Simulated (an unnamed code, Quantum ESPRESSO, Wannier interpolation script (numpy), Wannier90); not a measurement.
# 2H MnSe2 monolayer: intrinsic Hall effects, part 3 of 3

How large a transverse current does the Berry curvature of 2H MnSe2 monolayer drive, and how does it follow the filling?

Quantum ESPRESSO and Wannier90; PBE, plane waves, spinors with spin–orbit coupling; Wannier interpolation.

So far. Step 4 (The state with spin–orbit coupling): The run ends ferromagnetic, in the typed pattern.

### Step 11. Interpolation on dense meshes

Level of this step: Wannier interpolation of PBE plane-wave DFT on spinors with spin-orbit coupling, PseudoDojo norm-conserving fully relativistic potentials; rigid bands, intrinsic parts; majority spin along the axis (Wannier interpolation script (numpy)).

Now the model is summed over the zone. Several meshes show the convergence; the finer ones use the symmetry of the state to skip equivalent points.

A script takes Wannier90's subspace and gauge as they are, with no iterations of its own, and reads the exact spin matrices. Pairs of states closer than 0.02 eV are damped in the spin and orbital sums (the key broadening serves the optics alone). Meshes are rounded to multiples of the Wannier mesh, and the results are averaged over the point group, which imposes its zeros and equalities. The cell holds 16.4 Å along the normal, vacuum included. Logs give S/cm of that cell; tables and results give the sheet's conductance, and components with a current or field along the normal have no meaning. The axis is that of the majority spin, which the programs print as a positive magnetization.

berry.in reads:

```
seed = w
model = wannier90
reduce_mesh = true
fermi_energy = 1.15493
temperature = 100
threads = 4
electrons = 19
moments = -0.000 -0.000 2.468  0.000 -0.000 -0.137  -0.000 0.000 -0.137
meshes = 55 55 1  120 120 1  180 180 1
outer_window = -13.94 21.83
frozen_window = -13.94 4.15
broadening = 0.2
plane = -0.5 -0.5 -0.0  1 0 0  0 1 0
plane_points = 61
node_window = 0.2
node_mesh = 14
```

Launch:

```
> python berry.py berry.in
```

What it wrote:

```text
Wannier interpolation of Berry-phase quantities

 bands 94, functions 28, k-points 25 (5 5 1), neighbours 8
 states in the outer window: 76 to 93; frozen: 26 to 26
 subspace: Omega_I = 28.6584 A^2 [...]; least singular value of the projections 3.87e-01; [...]; share on the trial orbitals 0.9658
 total spread 39.0397 A^2
   n      centre (A)                     spread (A^2)
   1   -0.0002    0.0001    8.1750     2.1358
   2   -0.0002    0.0001    8.1750     2.2730
   3    0.0000    0.0000    8.1750     0.6642
   4    0.0000    0.0000    8.1750     0.9362
   5    0.0000   -0.0046    8.1750     0.6403
   6    0.0000   -0.0080    8.1750     0.7721
[...]
sums are averaged over 12 operations of the point group (6 with time reversal)
 Fermi level of the model for 19 electrons at 100 K: 1.1443 eV (-11 meV from the typed one)
 model ready after 1 s

 anomalous Hall conductivity at the Fermi level (S/cm)
   mesh            T = 0: yz          zx          xy    |  T: yz          zx          xy       seconds   points summed
   55   55    1          0.0         0.0       -35.2  |         0.0         0.0       -34.7       1.0      3025
  120  120    1          0.0         0.0       -35.0  |         0.0         0.0       -34.2       0.9      2725
  180  180    1          0.0         0.0       -34.4  |         0.0         0.0       -34.1       1.9      5875
 mesh 55 55 1: spin Hall z:xy x:yz y:zx       0.4       0.9       0.3; orbital     307.7    -188.1      23.3; Nernst   0.000   0.000   0.042
 mesh 120 120 1: spin Hall z:xy x:yz y:zx       0.2       0.8       0.4; orbital     306.8    -187.4      23.7; Nernst   0.000   0.000   0.043
 mesh 180 180 1: spin Hall z:xy x:yz y:zx       0.2       0.7       0.4; orbital     307.1    -187.1      23.6; Nernst   0.000   0.000   0.038
 largest part removed by the averaging on the shifted mesh 55 55 1 (noise of model and mesh): ahc 0, shc 0, ohc 0

 at the Fermi level, T = 100 K: states below 18.999, density of states 2.688 /eV a cell
 anomalous Nernst conductivity yz zx xy (A/(m K)):     0.000     0.000     0.038
 plasma energies xx yy zz (eV):    2.242    2.242    0.000
 spin moment of the model (muB):    0.000    0.000    2.251
 orbital moment about the atoms (muB):   0.0000   0.0000   0.0907
 spin Hall conductivity ((hbar/e) S/cm); rows current, columns field
   x         0.0        0.0        0.0
             0.0        0.0        0.7
             0.0       -0.4        0.0
   y         0.0        0.0       -0.7
             0.0        0.0        0.0
             0.4        0.0        0.0
   z         0.0        0.2        0.0
            -0.2        0.0        0.0
             0.0        0.0        0.0
 orbital (atom-centred) Hall conductivity ((hbar/e) S/cm); rows current, columns field
   x         0.0        0.0        0.0
             0.0        0.0     -187.1
             0.0      -23.6        0.0
   y         0.0        0.0      187.1
             0.0        0.0        0.0
            23.6        0.0        0.0
   z         0.0      307.1        0.0
          -307.1        0.0        0.0
             0.0        0.0        0.0
[...]
curvature map on 61 x 61 points: largest |Omega| x y z (A^2)        0.0        0.0        6.6

 touching points of neighbouring bands within 0.2 eV: 14 found (0 s; the search isn't exhaustive)
    k (fractional)              lower band  E-EF (eV)  Chern number
   0.3013  -0.0536   0.0000       19      -0.011 line or unresolved
  -0.0535   0.3013   0.0000       19      -0.011 line or unresolved
  -0.2777   0.1544   0.0000       19       0.114 line or unresolved
   0.1544  -0.2777   0.0000       19       0.113 line or unresolved
  -0.1339  -0.1352   0.0000       20       0.174 line or unresolved
  -0.1124   0.2707   0.0000       20       0.169 line or unresolved
   0.2708  -0.1115   0.0000       20       0.169 line or unresolved
   0.1514  -0.2703   0.0000       20       0.179 line or unresolved
  -0.2703   0.1515   0.0000       20       0.179 line or unresolved
   0.0627   0.2414   0.0000       19      -0.025 line or unresolved
   0.2414   0.0627   0.0000       19      -0.025 line or unresolved
  -0.2745   0.3094   0.0000       19      -0.072 line or unresolved
   0.3094  -0.2744   0.0000       19      -0.072 line or unresolved
   0.1354   0.1351   0.0000       20       0.173 line or unresolved

 done after 7 s
```

It took 7.1 s on 4 threads of Arm Neoverse V2, shared host; peak memory 0.19 GiB.

The model follows the run's bands within 1.5 eV of the Fermi energy to 18 meV r.m.s. and 62 meV at worst, inside the 50 and 400 meV that were set as limits.

On the meshes from coarse to fine the Hall conductance at 100 K reads -0.147, -0.144 and -0.144 e²/h. The last step changes it by under 1 %, so at the Fermi energy the sum has settled for this model.

On the meshes from coarse to fine the spin Hall component z:xy at 100 K reads 0.002, 0.001 and 0.001 (hbar/e) e²/h. The value is small.

T = 100 K, mesh [180, 180, 1]. Table of anomalous Hall conductivity, xy by shift of the Fermi energy, zero at the neutral filling:

```
shift of the Fermi energy (eV)  anomalous Hall conductivity, xy (e²/h)
                         -1.50                                  -0.109
                         -1.25                                   0.681
                         -1.00                                   0.028
                         -0.75                                  -0.013
                         -0.50                                   0.019
                         -0.25                                  -0.017
                          0.00                                  -0.144
                          0.25                                   0.043
                          0.50                                  -0.292
                          0.75                                  -0.471
                          1.00                                  -0.712
                          1.25                                  -0.284
                          1.50                                   0.246
```

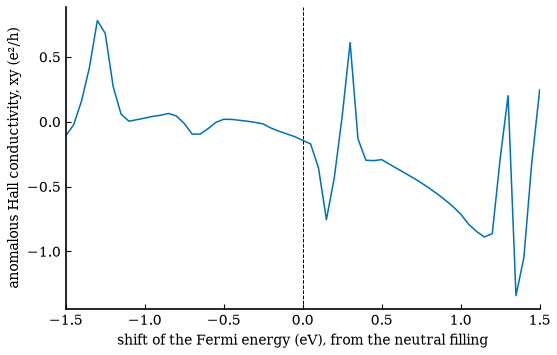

Anomalous Hall conductivity, xy, plotted against shift of the Fermi energy.

Bands and moments of 0 K. The anomalous Nernst conductivity, xy by T:

```
T (K)  anomalous Nernst conductivity, xy (nA/K)
   50                                     0.033
  100                                     0.062
  150                                     0.092
  200                                     0.136
  300                                     0.283
  400                                     0.445
  500                                     0.556
```

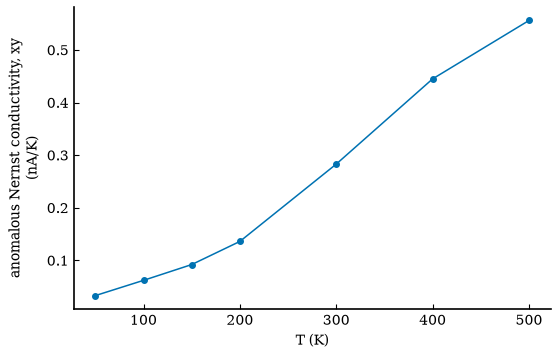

Anomalous Nernst conductivity, xy, plotted against T.

T = 100 K, mesh [180, 180, 1]. The spin Hall conductivity, z:xy by shift of the Fermi energy, zero at the neutral filling:

```
shift of the Fermi energy (eV)  spin Hall conductivity, z:xy ((hbar/e) e²/h)
                          -1.4                                         0.248
                          -1.2                                         0.232
                          -1.0                                             0
                          -0.8                                        -0.014
                          -0.6                                        0.0290
                          -0.4                                         0.006
                          -0.2                                          0.01
                           0.0                                       0.00100
                           0.2                                        -0.179
                           0.4                                         0.043
                           0.6                                         0.195
                           0.8                                         0.267
                           1.0                                         0.361
                           1.2                                         0.424
                           1.4                                         0.334
```

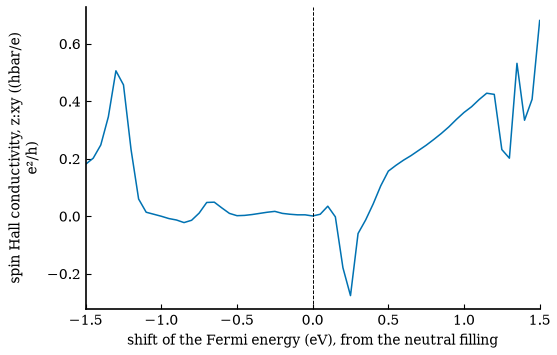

Spin Hall conductivity, z:xy, plotted against shift of the Fermi energy.

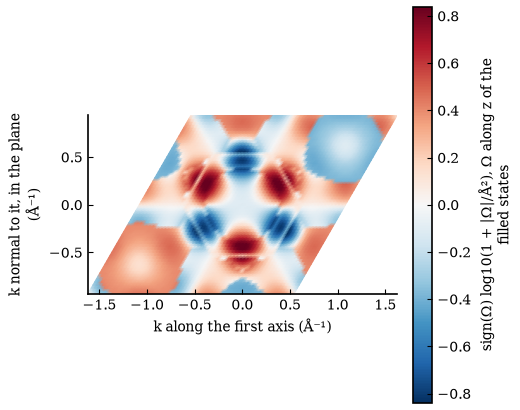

Sign(Ω) log10(1 + |Ω|/Å²), Ω along z of the filled states over k along [1.0, 0.0, 0.0] and k along [0.0, 1.0, 0.0].

### Step 12. Spin Hall conductivity by postw90

postw90 gives one component by its own formula, as a check of size and sign.

w.win reads:

```
(the same file with)
berry = true
berry_task = shc
shc_method = qiao
berry_kmesh = 55 55 1
shc_alpha = 1
shc_beta = 2
shc_gamma = 3
kubo_adpt_smr = false
kubo_smr_fixed_en_width = 0.05
fermi_energy_min = 0.1549
fermi_energy_max = 2.1549
fermi_energy_step = 0.1
```

Launch:

```
> OMP_NUM_THREADS=1 mpirun -n 4 postw90.x w > shc.out
```

What it wrote:

```text
[excerpt: banners, tables of k-points and intermediate centres left out]
                                    SYSTEM
                                    ------
                              Lattice Vectors (Ang)
                    a_1     3.352453  -0.000000   0.000000
                    a_2    -1.676227   2.903310   0.000000
                    a_3     0.000000   0.000000  16.350000
                   Unit Cell Volume:     159.13798  (Ang^3)
                        Reciprocal-Space Vectors (Ang^-1)
                    b_1     1.874205   1.082073  -0.000000
                    b_2     0.000000   2.164146  -0.000000
                    b_3    -0.000000  -0.000000   0.384293
 *----------------------------------------------------------------------------*
 |   Site       Fractional Coordinate          Cartesian Coordinate (Ang)     |
 +----------------------------------------------------------------------------+
 | mn   1   0.00000   0.00000   0.50000   |    0.00000   0.00000   8.17500    |
 | se   1   0.33333   0.66667   0.59283   |   -0.00000   1.93554   9.69274    |
 | se   2   0.33333   0.66667   0.40717   |   -0.00000   1.93554   6.65726    |
 *----------------------------------------------------------------------------*
 *-------------------------------- POSTW90 -----------------------------------*
 |  Number of Wannier Functions               :                28             |
 |  Number of electrons per state             :                 1             |
 |  Scissor shift applied to conduction bands :             0.000             |
 |  Number of valence bands                   :       not defined             |
 |  Fermi energy     :      21 steps from    0.155 to    2.155 eV             |
 |  Output verbosity (1=low, 5=high)          :                 1             |
[... cut ...]
 | Completeness relation is fully satisfied [Eq. (B1), PRB 56, 12847 (1997)]  |
 +----------------------------------------------------------------------------+
 |                  b_k Vectors (Ang^-1) and Weights (Ang^2)                  |
 |                  ----------------------------------------                  |
 |            No.         b_k(x)      b_k(y)      b_k(z)        w_b           |
 |            ---        --------------------------------     --------        |
 +----------------------------------------------------------------------------+
 |                           b_k Directions (Ang^-1)                          |
 |                           -----------------------                          |
 |            No.           x           y           z                         |
 |            ---        --------------------------------                     |
 +----------------------------------------------------------------------------+
 Reading restart information from file w.chk :
 written on   at 21:41:16 ... done
 Reading overlaps from w.mmn in get_AA_R
 Computed and read Wannier centres different. This can happen for guiding_centres=T
 Reading spin matrices from w.spn in get_SS_R : Created
 Reading spin matrices from w.spn in get_SHC_R : Created
 Reading overlaps from w.mmn in get_SHC_R
 Properties calculated in module  b e r r y
   * Spin Hall Conductivity
     Qiao's SHC (Phys.Rev.B 98.214402)
     Fermi energy scan
 Calculation started
 Interpolation grid: 55 55 1
 Using fixed smearing
       fixed smearing width    0.050 eV
 Output data files related to Spin Hall conductivity:
   * w-shc-fermiscan.dat
 All done: postw90 exiting
```

Hardware: 4 MPI ranks.

T = 0 K, mesh [55, 55, 1]. Table of spin Hall conductivity, z:xy by shift of the Fermi energy, zero at the Fermi energy typed for the model:

```
shift of the Fermi energy (eV)  spin Hall conductivity, z:xy ((hbar/e) e²/h)
                        -1.000                                             0
                        -0.900                                        -0.027
                        -0.800                                        -0.066
                        -0.700                                         0.061
                        -0.600                                        -0.024
                        -0.500                                         0.022
                        -0.400                                         0.011
                        -0.300                                         0.008
                        -0.200                                          0.01
                        -0.100                                         0.003
                         0.000                                        -0.005
                         0.100                                         0.041
                         0.200                                        -0.117
                         0.300                                        -0.004
                         0.400                                         0.059
                         0.500                                         0.149
                         0.600                                         0.185
                         0.700                                         0.226
                         0.800                                         0.264
                         0.900                                         0.309
                         1.000                                         0.347
```

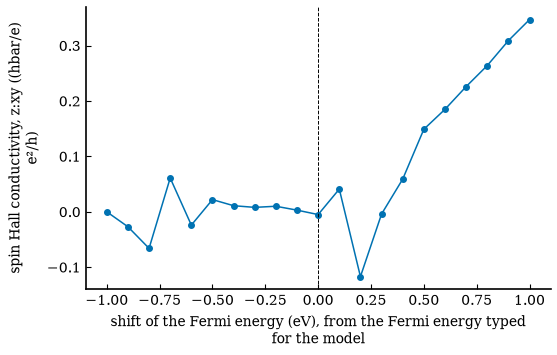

Spin Hall conductivity, z:xy against shift of the Fermi energy.

The scan is centred on the Fermi energy typed for the model. At zero temperature and on this coarse mesh it is a rough check: at zero shift it gives -0.005 against 0.001 from the script's dense sum.

### Step 13. Size in conductance quanta

The log gives -34.1 S/cm for a cell 16.35 Å high. A sheet's conductance is that value times the height: -34.1 S/cm × 16.35×10⁻⁸ cm = -0.558×10⁻⁵ S. One quantum is e²/h = 3.874×10⁻⁵ S, so the sheet carries -0.144 e²/h, whatever the vacuum.

### Step 14. Summary of results

```json
{"state": "ferromagnetic", "anomalous Hall conductivity at 100 K, σ_xy": "-0.144 e²/h", "anomalous Nernst conductivity at 100 K, α_xy": "0.062 nA/K", "spin Hall conductivity z:xy (spin:current,field) at 100 K": "0.001 (hbar/e) e²/h", "Wannier functions": "28, miss along the path 18 meV r.m.s. near the Fermi energy"}
```

At 100 K the intrinsic Hall conductivity of the sheet is -0.144 e²/h. The spin Hall conductivity z:xy is 0.001 (hbar/e) e²/h. A shift of the Fermi energy by ±0.1 eV moves the largest component between -0.357 and -0.094 e²/h, so doping, disorder or another functional can change it much. The curvature on the map reaches about 6.6 Å². In the results only the spin Hall component with the spin along the moments is given; where spin–orbit splittings are small, it also hangs on the damping of close pairs (0.02 eV here). Only the intrinsic part is computed; wherever there are carriers, scattering adds side-jump and skew parts of either sign. The typed magnetic state was kept; it was not shown to be the lowest, and a real sample may order otherwise.

[Logs and program files are shortened in this print: banners, set-up blocks, solver, clock and traceback lines can be left out without a mark of their own.]

[Logs are printed without paths, hosts, clocks, repeated set-up lines and the standing remarks that a program may print on its own settings, such as how far it seeks lower states.]

[Hosts, paths, dates, database ids (printed as entryN), source tags and the programs' standing remarks are cut or masked in the printed files.]

[Where a cell is said to come from a database of computed structures, the database is the Materials Project.]

[Lattice constants of own cells that a recipe calls measured were typed without a cited source.]

[This study's Quantum ESPRESSO runs used version 7.5.]
